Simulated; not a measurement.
## Molecular dynamics of WH5ClO3F (part 1 of 3)

System: WH5ClO3F, multiplicity 2.
Method: UHF/def2-SVP.

It belongs to a series of runs on one base structure; here: dynamics from the highest image of the converged band. Figures and captions count atoms from 1; the log counts them from 0 in places.

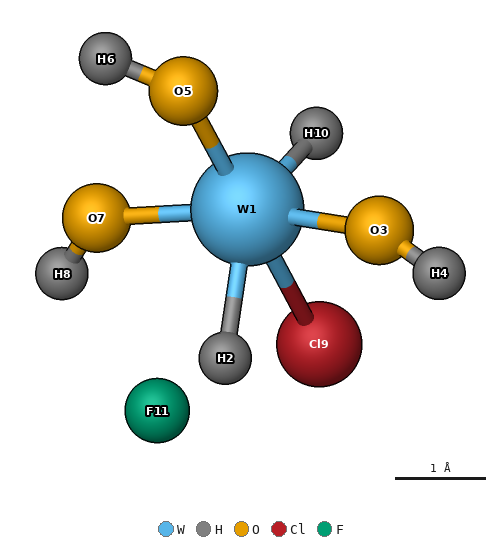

The starting structure (ball-and-stick view, seen at a tilt; atoms are numbered from 1 in the order of the input). Sticks mark near contacts. Bond lengths as drawn: Cl–W 2.51 Å, H–O 0.94 to 0.95 Å, H–W 1.66 to 1.71 Å and O–W 1.82 to 1.88 Å.

**The input**
```yaml
crystal:
  periodic: [false, false, false]
  atoms:
    - { symbol: W, position_ang: [0.006314, 0.07423, -0.047787] }
    - { symbol: H, position_ang: [0.017727, -0.646278, 1.504247] }
    - { symbol: O, position_ang: [1.820082, -0.084997, 0.076533] }
    - { symbol: H, position_ang: [2.640771, -0.397925, 0.422241] }
    - { symbol: O, position_ang: [0.07658, 1.940932, -0.282786] }
    - { symbol: H, position_ang: [-0.619972, 2.579349, -0.229617] }
    - { symbol: O, position_ang: [-1.815821, 0.290374, 0.290261] }
    - { symbol: H, position_ang: [-2.472011, -0.292682, 0.64471] }
    - { symbol: Cl, position_ang: [-0.411461, -2.400961, -0.041797] }
    - { symbol: H, position_ang: [-0.109678, -0.532165, -1.594003] }
    - { symbol: F, position_ang: [0.233167, 0.219019, 2.911999] }
magnetization:
  spin_polarized: true
  initial_magnetization: 1
basis:
  gaussian: { orbitals: def2-SVP }
hamiltonian:
  xc: hf
md:
  timestep: 0.5
  n_steps: 200
  ensemble: nve
  temperature: 100.0
  initial_velocities: maxwell_boltzmann
  seed: 10573
```

Launch command:
```bash
dft run input.yaml --threads 4 --pin off --max-ram 5120MiB --backend cpu --events-out ev --progress --plain --runs-dir out
```

**The program's output**
```
Engine: dft, x86_64-unknown-linux-gnu
Functional definition: HF
  exchange = exact_x
  correlation = 0
1359 factors; integrals over basis functions are off by at most 3.0e-4 eV
mean field evaluation 1: about -23181.6119 eV, gradient 5.2e1 eV
mean field evaluation 2: about -23181.6174 eV, gradient 5.2e1 eV
mean field evaluation 4: about -23192.7481 eV, gradient 5.4e0 eV
mean field evaluation 8: about -23193.6817 eV, gradient 3.2e0 eV
mean field evaluation 16: about -23194.3374 eV, gradient 2.0e-5 eV
mean field evaluation 32: about -23192.2142 eV, gradient 2.1e1 eV
mean field evaluation 64: about -23193.9696 eV, gradient 1.1e0 eV
mean field evaluation 96: about -23191.8816 eV, gradient 1.7e0 eV
mean field evaluation 128: about -23190.1137 eV, gradient 1.3e1 eV
mean field evaluation 160: about -23194.3347 eV, gradient 1.9e-1 eV
mean field -23194.33737771 eV, -852.3761769444 hartree, gradient 2.4e-5 eV, S^2 0.872015; 1 other end points of the search recorded, 0 dependent functions left out
the calculation of the forces begins
reference -23194.33737771 eV, -852.3761769444 hartree; 35, 34 occupied and 96, 97 virtual orbitals, 1359 factors
md step     0: t =     0.00 fs  T =   100.0 K  F+E_penalty+E_count = -23194.33737771 eV  E_kin = 0.116334 eV  conserved = -23194.22104371 eV  (233 SCF iters)
these checks for a lower state are left out or cut short: starts, cluster_reference, orbital_swaps, neighbouring_geometries, increment
1359 factors; integrals over basis functions are off by at most 2.9e-4 eV
mean field -23194.33580547 eV, -852.3761191654 hartree, gradient 1.6e-5 eV, S^2 0.870124; 0 other end points of the search recorded, 0 dependent functions left out
the calculation of the forces begins
reference -23194.33580547 eV, -852.3761191654 hartree; 35, 34 occupied and 96, 97 virtual orbitals, 1359 factors
md step     1: t =     0.50 fs  T =    98.7 K  F+E_penalty+E_count = -23194.33580547 eV  E_kin = 0.114791 eV  conserved = -23194.22101417 eV  (54 SCF iters)
[... from here on the SCF iterations and repeated set-up lines of each step are left out, up to the last step ...]
md step     2: t =     1.00 fs  T =    95.1 K  F+E_penalty+E_count = -23194.33155277 eV  E_kin = 0.110620 eV  conserved = -23194.22093241 eV  (58 SCF iters)
md step     3: t =     1.50 fs  T =    90.3 K  F+E_penalty+E_count = -23194.32590245 eV  E_kin = 0.105064 eV  conserved = -23194.22083797 eV  (55 SCF iters)
md step     4: t =     2.00 fs  T =    85.6 K  F+E_penalty+E_count = -23194.32033275 eV  E_kin = 0.099560 eV  conserved = -23194.22077270 eV  (54 SCF iters)
md step     5: t =     2.50 fs  T =    81.8 K  F+E_penalty+E_count = -23194.31587121 eV  E_kin = 0.095112 eV  conserved = -23194.22075883 eV  (57 SCF iters)
md step     6: t =     3.00 fs  T =    79.0 K  F+E_penalty+E_count = -23194.31274422 eV  E_kin = 0.091954 eV  conserved = -23194.22079046 eV  (58 SCF iters)
md step     7: t =     3.50 fs  T =    77.0 K  F+E_penalty+E_count = -23194.31046642 eV  E_kin = 0.089627 eV  conserved = -23194.22083947 eV  (60 SCF iters)
md step     8: t =     4.00 fs  T =    75.1 K  F+E_penalty+E_count = -23194.30828012 eV  E_kin = 0.087408 eV  conserved = -23194.22087186 eV  (59 SCF iters)
md step     9: t =     4.50 fs  T =    72.9 K  F+E_penalty+E_count = -23194.30568023 eV  E_kin = 0.084812 eV  conserved = -23194.22086797 eV  (59 SCF iters)
md step    10: t =     5.00 fs  T =    70.4 K  F+E_penalty+E_count = -23194.30271653 eV  E_kin = 0.081882 eV  conserved = -23194.22083440 eV  (57 SCF iters)
md step    11: t =     5.50 fs  T =    68.0 K  F+E_penalty+E_count = -23194.29988801 eV  E_kin = 0.079087 eV  conserved = -23194.22080096 eV  (55 SCF iters)
md step    12: t =     6.00 fs  T =    66.1 K  F+E_penalty+E_count = -23194.29768589 eV  E_kin = 0.076885 eV  conserved = -23194.22080087 eV  (57 SCF iters)
md step    13: t =     6.50 fs  T =    64.7 K  F+E_penalty+E_count = -23194.29609160 eV  E_kin = 0.075246 eV  conserved = -23194.22084535 eV  (56 SCF iters)
md step    14: t =     7.00 fs  T =    63.2 K  F+E_penalty+E_count = -23194.29440940 eV  E_kin = 0.073497 eV  conserved = -23194.22091279 eV  (56 SCF iters)
md step    15: t =     7.50 fs  T =    60.7 K  F+E_penalty+E_count = -23194.29159939 eV  E_kin = 0.070638 eV  conserved = -23194.22096105 eV  (60 SCF iters)
md step    16: t =     8.00 fs  T =    56.7 K  F+E_penalty+E_count = -23194.28692040 eV  E_kin = 0.065965 eV  conserved = -23194.22095523 eV  (60 SCF iters)
md step    17: t =     8.50 fs  T =    51.2 K  F+E_penalty+E_count = -23194.28046427 eV  E_kin = 0.059574 eV  conserved = -23194.22089031 eV  (56 SCF iters)
md step    18: t =     9.00 fs  T =    45.1 K  F+E_penalty+E_count = -23194.27323794 eV  E_kin = 0.052445 eV  conserved = -23194.22079322 eV  (59 SCF iters)
md step    19: t =     9.50 fs  T =    39.6 K  F+E_penalty+E_count = -23194.26674648 eV  E_kin = 0.046038 eV  conserved = -23194.22070804 eV  (59 SCF iters)
md step    20: t =    10.00 fs  T =    35.8 K  F+E_penalty+E_count = -23194.26231517 eV  E_kin = 0.041644 eV  conserved = -23194.22067124 eV  (62 SCF iters)
md step    21: t =    10.50 fs  T =    34.2 K  F+E_penalty+E_count = -23194.26052225 eV  E_kin = 0.039828 eV  conserved = -23194.22069379 eV  (61 SCF iters)
md step    22: t =    11.00 fs  T =    34.6 K  F+E_penalty+E_count = -23194.26102588 eV  E_kin = 0.040269 eV  conserved = -23194.22075720 eV  (64 SCF iters)
md step    23: t =    11.50 fs  T =    36.1 K  F+E_penalty+E_count = -23194.26284880 eV  E_kin = 0.042024 eV  conserved = -23194.22082483 eV  (64 SCF iters)
md step    24: t =    12.00 fs  T =    37.9 K  F+E_penalty+E_count = -23194.26494633 eV  E_kin = 0.044084 eV  conserved = -23194.22086187 eV  (60 SCF iters)
md step    25: t =    12.50 fs  T =    39.4 K  F+E_penalty+E_count = -23194.26674492 eV  E_kin = 0.045890 eV  conserved = -23194.22085453 eV  (61 SCF iters)
md step    26: t =    13.00 fs  T =    40.9 K  F+E_penalty+E_count = -23194.26835246 eV  E_kin = 0.047534 eV  conserved = -23194.22081855 eV  (61 SCF iters)
md step    27: t =    13.50 fs  T =    42.6 K  F+E_penalty+E_count = -23194.27031328 eV  E_kin = 0.049523 eV  conserved = -23194.22079034 eV  (60 SCF iters)
md step    28: t =    14.00 fs  T =    44.9 K  F+E_penalty+E_count = -23194.27305145 eV  E_kin = 0.052249 eV  conserved = -23194.22080251 eV  (60 SCF iters)
md step    29: t =    14.50 fs  T =    47.7 K  F+E_penalty+E_count = -23194.27637668 eV  E_kin = 0.055517 eV  conserved = -23194.22085922 eV  (60 SCF iters)
md step    30: t =    15.00 fs  T =    50.3 K  F+E_penalty+E_count = -23194.27942426 eV  E_kin = 0.058494 eV  conserved = -23194.22093030 eV  (61 SCF iters)
md step    31: t =    15.50 fs  T =    51.7 K  F+E_penalty+E_count = -23194.28111458 eV  E_kin = 0.060144 eV  conserved = -23194.22097038 eV  (62 SCF iters)
md step    32: t =    16.00 fs  T =    51.5 K  F+E_penalty+E_count = -23194.28084326 eV  E_kin = 0.059894 eV  conserved = -23194.22094905 eV  (62 SCF iters)
md step    33: t =    16.50 fs  T =    49.9 K  F+E_penalty+E_count = -23194.27894573 eV  E_kin = 0.058075 eV  conserved = -23194.22087085 eV  (62 SCF iters)
md step    34: t =    17.00 fs  T =    48.0 K  F+E_penalty+E_count = -23194.27663307 eV  E_kin = 0.055861 eV  conserved = -23194.22077205 eV  (60 SCF iters)
md step    35: t =    17.50 fs  T =    47.0 K  F+E_penalty+E_count = -23194.27543424 eV  E_kin = 0.054734 eV  conserved = -23194.22070054 eV  (59 SCF iters)
md step    36: t =    18.00 fs  T =    47.9 K  F+E_penalty+E_count = -23194.27645777 eV  E_kin = 0.055768 eV  conserved = -23194.22068993 eV  (61 SCF iters)
md step    37: t =    18.50 fs  T =    50.8 K  F+E_penalty+E_count = -23194.27986940 eV  E_kin = 0.059126 eV  conserved = -23194.22074338 eV  (61 SCF iters)
md step    38: t =    19.00 fs  T =    55.0 K  F+E_penalty+E_count = -23194.28484344 eV  E_kin = 0.064011 eV  conserved = -23194.22083293 eV  (62 SCF iters)
md step    39: t =    19.50 fs  T =    59.4 K  F+E_penalty+E_count = -23194.28999269 eV  E_kin = 0.069077 eV  conserved = -23194.22091538 eV  (60 SCF iters)
md step    40: t =    20.00 fs  T =    62.8 K  F+E_penalty+E_count = -23194.29403859 eV  E_kin = 0.073085 eV  conserved = -23194.22095393 eV  (62 SCF iters)
md step    41: t =    20.50 fs  T =    64.8 K  F+E_penalty+E_count = -23194.29637441 eV  E_kin = 0.075436 eV  conserved = -23194.22093874 eV  (61 SCF iters)
md step    42: t =    21.00 fs  T =    65.6 K  F+E_penalty+E_count = -23194.29722045 eV  E_kin = 0.076330 eV  conserved = -23194.22089073 eV  (61 SCF iters)
md step    43: t =    21.50 fs  T =    65.7 K  F+E_penalty+E_count = -23194.29729556 eV  E_kin = 0.076446 eV  conserved = -23194.22084975 eV  (60 SCF iters)
md step    44: t =    22.00 fs  T =    65.6 K  F+E_penalty+E_count = -23194.29721050 eV  E_kin = 0.076363 eV  conserved = -23194.22084703 eV  (60 SCF iters)
md step    45: t =    22.50 fs  T =    65.4 K  F+E_penalty+E_count = -23194.29699583 eV  E_kin = 0.076113 eV  conserved = -23194.22088305 eV  (60 SCF iters)
md step    46: t =    23.00 fs  T =    64.6 K  F+E_penalty+E_count = -23194.29609929 eV  E_kin = 0.075173 eV  conserved = -23194.22092674 eV  (62 SCF iters)
md step    47: t =    23.50 fs  T =    62.7 K  F+E_penalty+E_count = -23194.29385717 eV  E_kin = 0.072919 eV  conserved = -23194.22093858 eV  (63 SCF iters)
md step    48: t =    24.00 fs  T =    59.5 K  F+E_penalty+E_count = -23194.29009735 eV  E_kin = 0.069199 eV  conserved = -23194.22089836 eV  (63 SCF iters)
md step    49: t =    24.50 fs  T =    55.6 K  F+E_penalty+E_count = -23194.28544999 eV  E_kin = 0.064632 eV  conserved = -23194.22081834 eV  (64 SCF iters)
md step    50: t =    25.00 fs  T =    51.9 K  F+E_penalty+E_count = -23194.28115774 eV  E_kin = 0.060422 eV  conserved = -23194.22073611 eV  (63 SCF iters)
md step    51: t =    25.50 fs  T =    49.7 K  F+E_penalty+E_count = -23194.27849931 eV  E_kin = 0.057807 eV  conserved = -23194.22069183 eV  (61 SCF iters)
md step    52: t =    26.00 fs  T =    49.4 K  F+E_penalty+E_count = -23194.27816601 eV  E_kin = 0.057459 eV  conserved = -23194.22070654 eV  (61 SCF iters)
md step    53: t =    26.50 fs  T =    50.9 K  F+E_penalty+E_count = -23194.27993235 eV  E_kin = 0.059161 eV  conserved = -23194.22077181 eV  (61 SCF iters)
md step    54: t =    27.00 fs  T =    53.2 K  F+E_penalty+E_count = -23194.28278530 eV  E_kin = 0.061930 eV  conserved = -23194.22085493 eV  (63 SCF iters)
md step    55: t =    27.50 fs  T =    55.5 K  F+E_penalty+E_count = -23194.28543091 eV  E_kin = 0.064515 eV  conserved = -23194.22091632 eV  (63 SCF iters)
md step    56: t =    28.00 fs  T =    56.7 K  F+E_penalty+E_count = -23194.28690984 eV  E_kin = 0.065980 eV  conserved = -23194.22092997 eV  (61 SCF iters)
md step    57: t =    28.50 fs  T =    56.8 K  F+E_penalty+E_count = -23194.28700259 eV  E_kin = 0.066106 eV  conserved = -23194.22089698 eV  (61 SCF iters)
md step    58: t =    29.00 fs  T =    56.2 K  F+E_penalty+E_count = -23194.28620904 eV  E_kin = 0.065363 eV  conserved = -23194.22084576 eV  (61 SCF iters)
md step    59: t =    29.50 fs  T =    55.4 K  F+E_penalty+E_count = -23194.28531182 eV  E_kin = 0.064497 eV  conserved = -23194.22081444 eV  (59 SCF iters)
md step    60: t =    30.00 fs  T =    55.0 K  F+E_penalty+E_count = -23194.28479638 eV  E_kin = 0.063972 eV  conserved = -23194.22082459 eV  (60 SCF iters)
md step    61: t =    30.50 fs  T =    54.7 K  F+E_penalty+E_count = -23194.28452373 eV  E_kin = 0.063658 eV  conserved = -23194.22086529 eV  (60 SCF iters)
md step    62: t =    31.00 fs  T =    54.2 K  F+E_penalty+E_count = -23194.28389625 eV  E_kin = 0.062996 eV  conserved = -23194.22090041 eV  (59 SCF iters)
md step    63: t =    31.50 fs  T =    52.9 K  F+E_penalty+E_count = -23194.28240382 eV  E_kin = 0.061509 eV  conserved = -23194.22089488 eV  (58 SCF iters)
md step    64: t =    32.00 fs  T =    51.0 K  F+E_penalty+E_count = -23194.28015555 eV  E_kin = 0.059316 eV  conserved = -23194.22083986 eV  (59 SCF iters)
md step    65: t =    32.50 fs  T =    49.2 K  F+E_penalty+E_count = -23194.27801573 eV  E_kin = 0.057257 eV  conserved = -23194.22075908 eV  (58 SCF iters)
md step    66: t =    33.00 fs  T =    48.6 K  F+E_penalty+E_count = -23194.27724021 eV  E_kin = 0.056545 eV  conserved = -23194.22069483 eV  (58 SCF iters)
md step    67: t =    33.50 fs  T =    50.0 K  F+E_penalty+E_count = -23194.27882690 eV  E_kin = 0.058144 eV  conserved = -23194.22068325 eV  (61 SCF iters)
md step    68: t =    34.00 fs  T =    53.5 K  F+E_penalty+E_count = -23194.28295648 eV  E_kin = 0.062222 eV  conserved = -23194.22073466 eV  (60 SCF iters)
md step    69: t =    34.50 fs  T =    58.5 K  F+E_penalty+E_count = -23194.28882961 eV  E_kin = 0.068001 eV  conserved = -23194.22082872 eV  (58 SCF iters)
md step    70: t =    35.00 fs  T =    63.7 K  F+E_penalty+E_count = -23194.29498056 eV  E_kin = 0.074056 eV  conserved = -23194.22092490 eV  (59 SCF iters)
md step    71: t =    35.50 fs  T =    67.8 K  F+E_penalty+E_count = -23194.29990420 eV  E_kin = 0.078922 eV  conserved = -23194.22098267 eV  (59 SCF iters)
md step    72: t =    36.00 fs  T =    70.2 K  F+E_penalty+E_count = -23194.30268672 eV  E_kin = 0.081706 eV  conserved = -23194.22098091 eV  (60 SCF iters)
md step    73: t =    36.50 fs  T =    70.8 K  F+E_penalty+E_count = -23194.30333320 eV  E_kin = 0.082404 eV  conserved = -23194.22092877 eV  (60 SCF iters)
md step    74: t =    37.00 fs  T =    70.3 K  F+E_penalty+E_count = -23194.30262539 eV  E_kin = 0.081764 eV  conserved = -23194.22086139 eV  (237 SCF iters)
md step    75: t =    37.50 fs  T =    69.4 K  F+E_penalty+E_count = -23194.30158368 eV  E_kin = 0.080765 eV  conserved = -23194.22081909 eV  (60 SCF iters)
md step    76: t =    38.00 fs  T =    68.8 K  F+E_penalty+E_count = -23194.30085070 eV  E_kin = 0.080029 eV  conserved = -23194.22082209 eV  (58 SCF iters)
md step    77: t =    38.50 fs  T =    68.4 K  F+E_penalty+E_count = -23194.30038527 eV  E_kin = 0.079528 eV  conserved = -23194.22085739 eV  (59 SCF iters)
md step    78: t =    39.00 fs  T =    67.7 K  F+E_penalty+E_count = -23194.29965992 eV  E_kin = 0.078771 eV  conserved = -23194.22088911 eV  (61 SCF iters)
md step    79: t =    39.50 fs  T =    66.5 K  F+E_penalty+E_count = -23194.29820191 eV  E_kin = 0.077317 eV  conserved = -23194.22088527 eV  (61 SCF iters)
md step    80: t =    40.00 fs  T =    64.7 K  F+E_penalty+E_count = -23194.29607919 eV  E_kin = 0.075239 eV  conserved = -23194.22083980 eV  (60 SCF iters)
md step    81: t =    40.50 fs  T =    62.9 K  F+E_penalty+E_count = -23194.29399368 eV  E_kin = 0.073218 eV  conserved = -23194.22077609 eV  (60 SCF iters)
md step    82: t =    41.00 fs  T =    62.1 K  F+E_penalty+E_count = -23194.29292577 eV  E_kin = 0.072194 eV  conserved = -23194.22073137 eV  (59 SCF iters)
md step    83: t =    41.50 fs  T =    62.6 K  F+E_penalty+E_count = -23194.29356292 eV  E_kin = 0.072829 eV  conserved = -23194.22073417 eV  (59 SCF iters)
md step    84: t =    42.00 fs  T =    64.5 K  F+E_penalty+E_count = -23194.29585683 eV  E_kin = 0.075068 eV  conserved = -23194.22078916 eV  (59 SCF iters)
md step    85: t =    42.50 fs  T =    67.1 K  F+E_penalty+E_count = -23194.29895374 eV  E_kin = 0.078079 eV  conserved = -23194.22087448 eV  (58 SCF iters)
md step    86: t =    43.00 fs  T =    69.3 K  F+E_penalty+E_count = -23194.30153155 eV  E_kin = 0.080578 eV  conserved = -23194.22095335 eV  (59 SCF iters)
md step    87: t =    43.50 fs  T =    70.0 K  F+E_penalty+E_count = -23194.30237127 eV  E_kin = 0.081379 eV  conserved = -23194.22099185 eV  (61 SCF iters)
md step    88: t =    44.00 fs  T =    68.7 K  F+E_penalty+E_count = -23194.30088840 eV  E_kin = 0.079914 eV  conserved = -23194.22097423 eV  (59 SCF iters)
md step    89: t =    44.50 fs  T =    65.7 K  F+E_penalty+E_count = -23194.29737100 eV  E_kin = 0.076459 eV  conserved = -23194.22091224 eV  (59 SCF iters)
md step    90: t =    45.00 fs  T =    61.9 K  F+E_penalty+E_count = -23194.29279271 eV  E_kin = 0.071953 eV  conserved = -23194.22083956 eV  (52 SCF iters)
md step    91: t =    45.50 fs  T =    58.0 K  F+E_penalty+E_count = -23194.28828930 eV  E_kin = 0.067496 eV  conserved = -23194.22079292 eV  (56 SCF iters)
md step    92: t =    46.00 fs  T =    54.8 K  F+E_penalty+E_count = -23194.28459644 eV  E_kin = 0.063808 eV  conserved = -23194.22078861 eV  (52 SCF iters)
md step    93: t =    46.50 fs  T =    52.4 K  F+E_penalty+E_count = -23194.28179987 eV  E_kin = 0.060987 eV  conserved = -23194.22081294 eV  (60 SCF iters)
md step    94: t =    47.00 fs  T =    50.5 K  F+E_penalty+E_count = -23194.27954422 eV  E_kin = 0.058711 eV  conserved = -23194.22083372 eV  (63 SCF iters)
md step    95: t =    47.50 fs  T =    48.7 K  F+E_penalty+E_count = -23194.27751966 eV  E_kin = 0.056694 eV  conserved = -23194.22082560 eV  (61 SCF iters)
md step    96: t =    48.00 fs  T =    47.3 K  F+E_penalty+E_count = -23194.27584887 eV  E_kin = 0.055060 eV  conserved = -23194.22078848 eV  (63 SCF iters)
md step    97: t =    48.50 fs  T =    46.7 K  F+E_penalty+E_count = -23194.27509402 eV  E_kin = 0.054347 eV  conserved = -23194.22074662 eV  (62 SCF iters)
md step    98: t =    49.00 fs  T =    47.4 K  F+E_penalty+E_count = -23194.27588978 eV  E_kin = 0.055158 eV  conserved = -23194.22073158 eV  (61 SCF iters)
md step    99: t =    49.50 fs  T =    49.6 K  F+E_penalty+E_count = -23194.27845897 eV  E_kin = 0.057697 eV  conserved = -23194.22076183 eV  (57 SCF iters)
md step   100: t =    50.00 fs  T =    52.9 K  F+E_penalty+E_count = -23194.28232485 eV  E_kin = 0.061493 eV  conserved = -23194.22083159 eV  (63 SCF iters)
md step   101: t =    50.50 fs  T =    56.3 K  F+E_penalty+E_count = -23194.28639694 eV  E_kin = 0.065483 eV  conserved = -23194.22091361 eV  (67 SCF iters)
md step   102: t =    51.00 fs  T =    58.8 K  F+E_penalty+E_count = -23194.28939328 eV  E_kin = 0.068421 eV  conserved = -23194.22097229 eV  (68 SCF iters)
md step   103: t =    51.50 fs  T =    59.7 K  F+E_penalty+E_count = -23194.29039599 eV  E_kin = 0.069416 eV  conserved = -23194.22098028 eV  (68 SCF iters)
md step   104: t =    52.00 fs  T =    58.7 K  F+E_penalty+E_count = -23194.28927810 eV  E_kin = 0.068346 eV  conserved = -23194.22093197 eV  (69 SCF iters)
md step   105: t =    52.50 fs  T =    56.7 K  F+E_penalty+E_count = -23194.28678648 eV  E_kin = 0.065938 eV  conserved = -23194.22084888 eV  (69 SCF iters)
```

Run time: a run of the calculation behind this (11 atoms in its input) needed 11 min (wall time) on 4 threads of Arm Neoverse V2, with a peak memory of 0.46 GiB. The host was shared, and the program was a development build.
